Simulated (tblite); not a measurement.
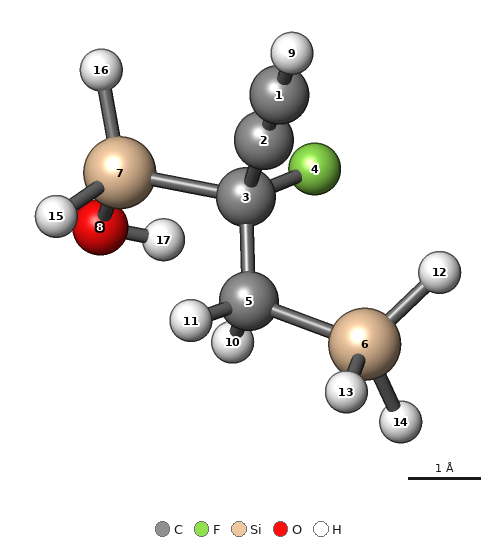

Figure 1. The input geometry (ball-and-stick view, seen at a tilt; atoms are numbered from 1 in the order of the input). Bond lengths as drawn: C–C 1.20 to 1.48 Å, C–F 1.38 Å, C–H 1.08 to 1.13 Å, C–Si 1.85 to 1.89 Å, H–O 0.99 Å, H–Si 1.45 to 1.50 Å and O–Si 1.70 Å.

## C4H9FOSi2: geometry relaxation

C4H9FOSi2, computed with GFN2-xTB geometry optimisation, gas phase (tblite 0.8.0).

It belongs to a series of runs on one base structure; here: C replaced by Si.

Input
```
{"job": {"kind": "relax", "xc": "GFN2-xTB", "basis": "xTB"}, "charge": 0, "multiplicity": 1}
C     -0.221800     2.661600    -0.650300
C     -0.313700     1.470700    -0.562200
C     -0.405700    -0.003400    -0.452300
F     -0.244800    -0.492600    -1.728700
C      0.613100    -0.487100     0.511400
Si     2.367800    -0.103800     0.058100
Si    -2.080300    -0.471800     0.286300
O     -2.294800    -2.157800     0.272900
H     -0.158400     3.735700    -0.723000
H      0.493500    -1.605500     0.594600
H      0.418900    -0.104700     1.522100
H      2.544600     0.584200    -1.200700
H      3.012500     0.635400     1.188500
H      3.104700    -1.386600    -0.031300
H     -2.011000     0.023600     1.697600
H     -3.140200     0.260200    -0.379800
H     -1.691500    -2.546100    -0.413000
```

The first line tells a small driver script what to run in tblite; the rest is the geometry in Å.

Machine: 1 CPU thread, shared host.

Run as:
```bash
OMP_NUM_THREADS=1 python <driver script> task.json out
```

Output
```
step      E/eV     max force
  0    -690.14466    2.372
  1    -690.39584    2.302
  2    -690.33013    6.045
  3    -690.49233    0.657
  4    -690.50835    0.353
  5    -690.54899    0.412
  6    -690.56364    0.312
  7    -690.57506    0.239
  8    -690.58128    0.247
  9    -690.58914    0.249
 10    -690.59644    0.253
 11    -690.60335    0.211
 12    -690.60849    0.196
 13    -690.61228    0.136
 14    -690.61570    0.169
 15    -690.61925    0.171
 16    -690.62293    0.191
 17    -690.62703    0.188
 18    -690.63152    0.176
 19    -690.63577    0.172
 20    -690.63913    0.136
 21    -690.64174    0.133
 22    -690.64422    0.125
 23    -690.64664    0.135
 24    -690.64843    0.116
 25    -690.64950    0.067
 26    -690.65035    0.068
 27    -690.65130    0.083
 28    -690.65233    0.084
 29    -690.65327    0.063
 30    -690.65404    0.062
 31    -690.65474    0.068
 32    -690.65545    0.075
 33    -690.65621    0.067
 34    -690.65700    0.079
 35    -690.65781    0.071
 36    -690.65854    0.065
 37    -690.65906    0.054
 38    -690.65939    0.057
 39    -690.65967    0.057
 40    -690.66002    0.048
 41    -690.66045    0.052
 42    -690.66081    0.043
 43    -690.66106    0.042
 44    -690.66127    0.037
 45    -690.66151    0.042
 46    -690.66181    0.046
 47    -690.66210    0.045
 48    -690.66234    0.050
 49    -690.66256    0.047
 50    -690.66282    0.042
 51    -690.66311    0.043
 52    -690.66336    0.033
 53    -690.66354    0.032
 54    -690.66371    0.030
 55    -690.66392    0.041
 56    -690.66416    0.036
 57    -690.66434    0.042
 58    -690.66448    0.044
 59    -690.66462    0.037
 60    -690.66479    0.034
 61    -690.66494    0.030
 62    -690.66502    0.021
 63    -690.66507    0.020
 64    -690.66512    0.023
 65    -690.66521    0.026
 66    -690.66530    0.020
 67    -690.66537    0.019
 68    -690.66543    0.020
 69    -690.66552    0.032
 70    -690.66564    0.038
 71    -690.66580    0.039
 72    -690.66593    0.026
 73    -690.66601    0.025
 74    -690.66610    0.031
 75    -690.66627    0.043
 76    -690.66660    0.065
 77    -690.66706    0.069
 78    -690.66741    0.041
 79    -690.66757    0.027
 80    -690.66766    0.024
 81    -690.66778    0.031
 82    -690.66796    0.043
 83    -690.66813    0.035
 84    -690.66822    0.016
 85    -690.66825    0.013
 86    -690.66827    0.012
 87    -690.66831    0.018
 88    -690.66838    0.024
 89    -690.66846    0.022
 90    -690.66853    0.017
 91    -690.66857    0.020
 92    -690.66861    0.019
 93    -690.66864    0.014
 94    -690.66868    0.015
 95    -690.66873    0.017
 96    -690.66881    0.021
 97    -690.66890    0.027
 98    -690.66898    0.021
 99    -690.66906    0.020
100    -690.66912    0.023
101    -690.66921    0.025
102    -690.66940    0.043
103    -690.66978    0.065
104    -690.67025    0.074
105    -690.67009    0.128
106    -690.66389    0.281
107    -690.67135    0.066
108    -690.67185    0.111
109    -690.67336    0.184
110    -690.67264    0.208
111    -690.67565    0.187
112    -690.67667    0.066
113    -690.67880    0.185
114    -690.67942    0.125
115    -690.68065    0.065
116    -690.68205    0.127
117    -690.68396    0.145
118    -690.68503    0.104
119    -690.68595    0.088
120    -690.68744    0.097
121    -690.68840    0.094
122    -690.68937    0.110
123    -690.69075    0.103
124    -690.69246    0.092
125    -690.69423    0.132
126    -690.69262    0.237
127    -690.69614    0.114
128    -690.69706    0.097
129    -690.69940    0.113
130    -690.70033    0.073
131    -690.70084    0.056
132    -690.70234    0.121
133    -690.70334    0.103
134    -690.70413    0.073
135    -690.70473    0.055
136    -690.70494    0.030
137    -690.70513    0.033
138    -690.70531    0.037
139    -690.70542    0.030
140    -690.70559    0.021
141    -690.70571    0.023
142    -690.70582    0.025
143    -690.70593    0.026
144    -690.70604    0.029
145    -690.70614    0.028
146    -690.70623    0.042
147    -690.70633    0.033
148    -690.70643    0.024
149    -690.70652    0.015
150    -690.70659    0.015
151    -690.70665    0.031
152    -690.70672    0.027
153    -690.70680    0.016
154    -690.70690    0.021
155    -690.70699    0.021
156    -690.70710    0.020
157    -690.70721    0.020
158    -690.70730    0.026
159    -690.70740    0.032
160    -690.70750    0.034
161    -690.70763    0.031
162    -690.70777    0.030
163    -690.70789    0.020
164    -690.70796    0.017
165    -690.70798    0.019
166    -690.70800    0.008
```

Trajectory as extended XYZ (Å, eV, eV/Å), 6 of the 167 frames kept, from step=0 to step=166
```
17
Properties=species:S:1:pos:R:3:forces:R:3 step=0 energy=-690.14466
C    -0.2218    2.6616   -0.6503    0.0240   0.8530  -0.0590
C    -0.3137    1.4707   -0.5622   -0.0630  -0.5890   0.1740
C    -0.4057   -0.0034   -0.4523   -0.6820   2.2200   0.0830
F    -0.2448   -0.4926   -1.7287    0.3240  -0.6800  -0.5110
C     0.6131   -0.4871    0.5114    0.2010  -1.7720   0.8950
Si    2.3678   -0.1038    0.0581    1.9160  -0.0520   0.3120
Si   -2.0803   -0.4718    0.2863   -1.2850  -1.2100   0.9910
O    -2.2948   -2.1578    0.2729    1.3830   1.5350  -1.1660
H    -0.1584    3.7357   -0.7230   -0.0500  -1.0200   0.0540
H     0.4935   -1.6055    0.5946    0.1400   0.8020   0.0000
H     0.4189   -0.1047    1.5221   -0.1800   0.0260  -0.3750
H     2.5446    0.5842   -1.2007   -0.1020   0.1940  -0.1860
H     3.0125    0.6354    1.1885   -0.2800  -0.1140  -0.4260
H     3.1047   -1.3866   -0.0313   -0.1170   0.1480  -0.0360
H    -2.0110    0.0236    1.6976   -0.0720  -0.4030  -0.5000
H    -3.1402    0.2602   -0.3798   -0.1720  -0.1420  -0.2260
H    -1.6915   -2.5461   -0.4130   -0.9860   0.2030   0.9770
17
Properties=species:S:1:pos:R:3:forces:R:3 step=33 energy=-690.65621
C    -0.2065    2.6798   -0.6329    0.0230  -0.0140  -0.0050
C    -0.2693    1.4981   -0.4442   -0.0100  -0.0030  -0.0170
C    -0.4003    0.0697   -0.2837    0.0570   0.0330   0.0130
F    -0.2701   -0.5257   -1.5690    0.0380   0.0080   0.0190
C     0.7015   -0.5060    0.6047    0.0240   0.0170  -0.0020
Si    2.4851   -0.1178    0.0158   -0.0340  -0.0100   0.0120
Si   -2.1758   -0.4460    0.2988    0.0330   0.0100   0.0100
O    -2.2370   -2.0642    0.2636   -0.0320  -0.0040  -0.0030
H    -0.1261    3.7158   -0.7849   -0.0120  -0.0400   0.0360
H     0.5598   -1.5875    0.6603   -0.0330   0.0120  -0.0040
H     0.5461   -0.1189    1.6125   -0.0070   0.0220  -0.0150
H     2.4745    0.5816   -1.2669   -0.0090  -0.0300   0.0250
H     3.1200    0.7234    1.0389   -0.0100  -0.0290  -0.0570
H     3.2061   -1.3919   -0.1067   -0.0130   0.0610   0.0030
H    -2.3613   -0.1242    1.7029    0.0050   0.0030   0.0210
H    -3.1260    0.1719   -0.6184   -0.0210  -0.0030  -0.0200
H    -1.9278   -2.5461   -0.5007    0.0000  -0.0340  -0.0160
17
Properties=species:S:1:pos:R:3:forces:R:3 step=66 energy=-690.66530
C    -0.1897    2.6766   -0.5684   -0.0090   0.0010  -0.0020
C    -0.2727    1.4889   -0.4378    0.0050   0.0100   0.0090
C    -0.3872    0.0599   -0.2802    0.0140   0.0100   0.0100
F    -0.2053   -0.5455   -1.5524   -0.0030   0.0030   0.0030
C     0.7063   -0.4707    0.6436    0.0050   0.0020   0.0030
Si    2.4729   -0.1285   -0.0137   -0.0160   0.0070   0.0080
Si   -2.1710   -0.4640    0.2668   -0.0090   0.0040   0.0020
O    -2.2620   -2.0809    0.2260    0.0070  -0.0100  -0.0130
H    -0.1179    3.7180   -0.6724   -0.0010   0.0000  -0.0050
H     0.5509   -1.5425    0.7804   -0.0070  -0.0040  -0.0100
H     0.5652   -0.0040    1.6188   -0.0050   0.0040  -0.0040
H     2.4207    0.4929   -1.3328    0.0000  -0.0130  -0.0110
H     3.1415    0.7751    0.9264    0.0070   0.0000   0.0000
H     3.1950   -1.4013   -0.0835    0.0060  -0.0100   0.0020
H    -2.3675   -0.1459    1.6722   -0.0020  -0.0080  -0.0160
H    -3.1071    0.1617   -0.6633    0.0050  -0.0060   0.0110
H    -1.9789   -2.5776   -0.5397    0.0020   0.0100   0.0120
17
Properties=species:S:1:pos:R:3:forces:R:3 step=100 energy=-690.66912
C    -0.2295    2.7232   -0.5216    0.0050   0.0050   0.0040
C    -0.2865    1.5335   -0.3963    0.0040  -0.0010   0.0050
C    -0.3897    0.1030   -0.2579   -0.0060  -0.0020  -0.0010
F    -0.2054   -0.4830   -1.5408   -0.0030   0.0000   0.0030
C     0.6997   -0.4428    0.6608   -0.0050  -0.0090  -0.0060
Si    2.4659   -0.1908   -0.0329   -0.0030  -0.0050  -0.0070
Si   -2.1666   -0.4692    0.2639   -0.0050  -0.0030  -0.0040
O    -2.1962   -2.0860    0.1590   -0.0050   0.0010  -0.0040
H    -0.1726    3.7663   -0.6153    0.0020   0.0070  -0.0050
H     0.5082   -1.5053    0.8230    0.0050  -0.0120   0.0020
H     0.5908    0.0499    1.6273   -0.0030  -0.0010  -0.0040
H     2.4149    0.2186   -1.4318    0.0060   0.0080  -0.0120
H     3.1345    0.8401    0.7645    0.0040   0.0060  -0.0010
H     3.1834   -1.4646    0.0827    0.0050   0.0110   0.0190
H    -2.3840   -0.2024    1.6757    0.0000  -0.0060   0.0030
H    -3.1165    0.1518   -0.6535    0.0020   0.0140   0.0020
H    -1.8574   -2.5301   -0.6164   -0.0040  -0.0140   0.0070
17
Properties=species:S:1:pos:R:3:forces:R:3 step=133 energy=-690.70334
C    -0.1778    2.7443   -0.3594   -0.0380  -0.0040  -0.0060
C    -0.2698    1.5527   -0.2826   -0.0050   0.0310  -0.0210
C    -0.3932    0.1180   -0.2346    0.0110  -0.0050   0.0000
F    -0.2370   -0.3775   -1.5586    0.0130  -0.0200  -0.0190
C     0.7066   -0.4967    0.6253    0.0050  -0.0170   0.0060
Si    2.4583   -0.2219   -0.0808   -0.0030   0.0910   0.0480
Si   -2.1712   -0.4623    0.2754    0.0120  -0.0100   0.0030
O    -2.2580   -2.0532   -0.0160   -0.0010  -0.0140   0.0440
H    -0.1098    3.7892   -0.4128    0.0140   0.0220   0.0170
H     0.5173   -1.5670    0.7315   -0.0300  -0.0020  -0.0020
H     0.6278   -0.0578    1.6209    0.0030  -0.0130  -0.0020
H     2.5399   -0.7313   -1.4456    0.0060  -0.0200  -0.0090
H     2.7537    1.2117   -0.0333    0.0100  -0.0230  -0.0290
H     3.3855   -0.9437    0.7943    0.0120  -0.0310  -0.0050
H    -2.3282   -0.3469    1.7152   -0.0090  -0.0090   0.0190
H    -3.1385    0.2801   -0.5241   -0.0020   0.0330  -0.0150
H    -1.9127   -2.4257   -0.8246    0.0040  -0.0100  -0.0290
17
Properties=species:S:1:pos:R:3:forces:R:3 step=166 energy=-690.70800
C    -0.2416    2.7747   -0.2907    0.0030   0.0040  -0.0040
C    -0.2823    1.5781   -0.2585    0.0020  -0.0040   0.0000
C    -0.3783    0.1399   -0.2340    0.0000   0.0000   0.0030
F    -0.1942   -0.3389   -1.5609   -0.0010   0.0020   0.0020
C     0.7148   -0.4717    0.6370   -0.0010   0.0000   0.0010
Si    2.4655   -0.2675   -0.0963   -0.0060  -0.0050   0.0010
Si   -2.1565   -0.4615    0.2538    0.0040  -0.0010   0.0000
O    -2.2353   -2.0509   -0.0487    0.0010  -0.0040   0.0030
H    -0.1926    3.8224   -0.3076    0.0010   0.0020   0.0030
H     0.5013   -1.5341    0.7772   -0.0040   0.0050  -0.0010
H     0.6533   -0.0030    1.6199    0.0030   0.0020  -0.0040
H     2.5608   -1.0006   -1.3569   -0.0030  -0.0020   0.0000
H     2.7473    1.1528   -0.3001   -0.0060  -0.0010   0.0050
H     3.3971   -0.8397    0.8808    0.0060   0.0040  -0.0030
H    -2.3289   -0.3715    1.6943   -0.0020  -0.0020   0.0020
H    -3.1157    0.2960   -0.5436    0.0000   0.0050  -0.0050
H    -1.9218   -2.4123   -0.8757    0.0030  -0.0040  -0.0030
```

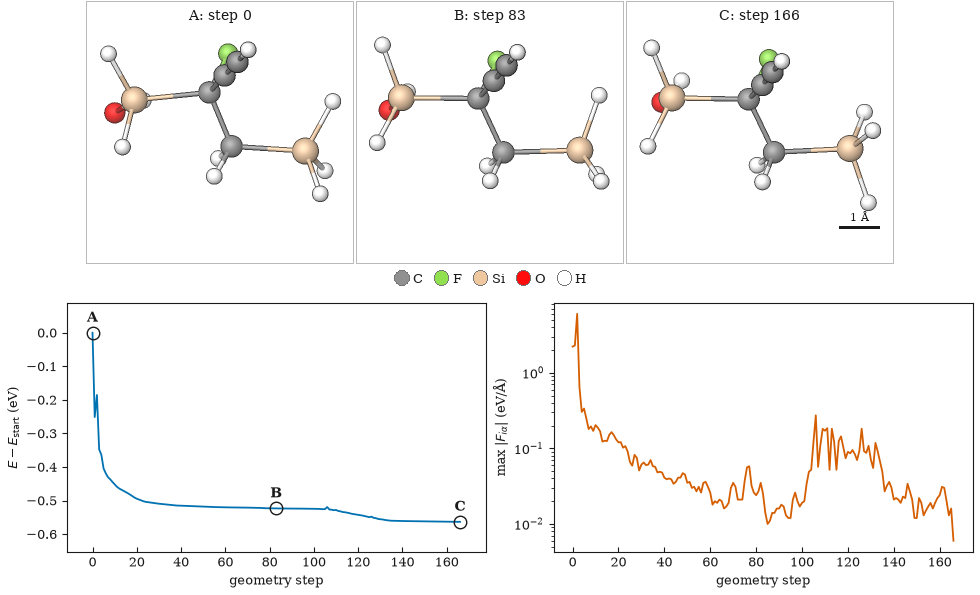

Figure 2. Frames of the relaxation (ball-and-stick view, seen at a tilt) above the curves, on which the letters mark them (steps are counted from 0).

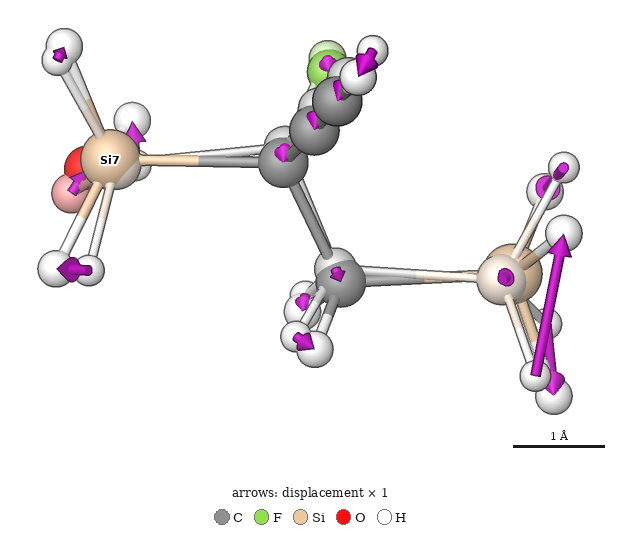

Figure 3. Start (faint) and end (solid) with the displacements as pink arrows, at true length (ball-and-stick view, seen at a tilt). The two geometries are laid on each other by the best rigid fit. The energy falls by 0.563 eV in 166 geometry steps. The largest force component goes from 2.2 to 0.006 eV/Å. The largest move after the best rigid fit is that of H13, 1.61 Å. By element the largest moves are H 1.61 Å, C 0.35 Å, O 0.32 Å, Si 0.23 Å, F 0.22 Å. Among the contacts that change: Si7–O8 1.700 → 1.620 Å, C5–Si6 1.852 → 1.909 Å, C3–Si7 1.889 → 1.939 Å, C3–F4 1.376 → 1.423 Å. Among the angles that change: Si7–O8–H17 108.5° → 121.1°, H15–Si7–H16 107.4° → 115.6°, F4–C3–Si7 112.2° → 104.4°. (Atoms are counted from 1 in the order of the input.)

Results in brief

- outcome: converged
- total energy: −690.7080 eV
- wall time: 3.9 s
- peak memory: 0.18 GiB

Hardware: one thread of Intel Xeon at 2.5 GHz. The machine was shared with other jobs.
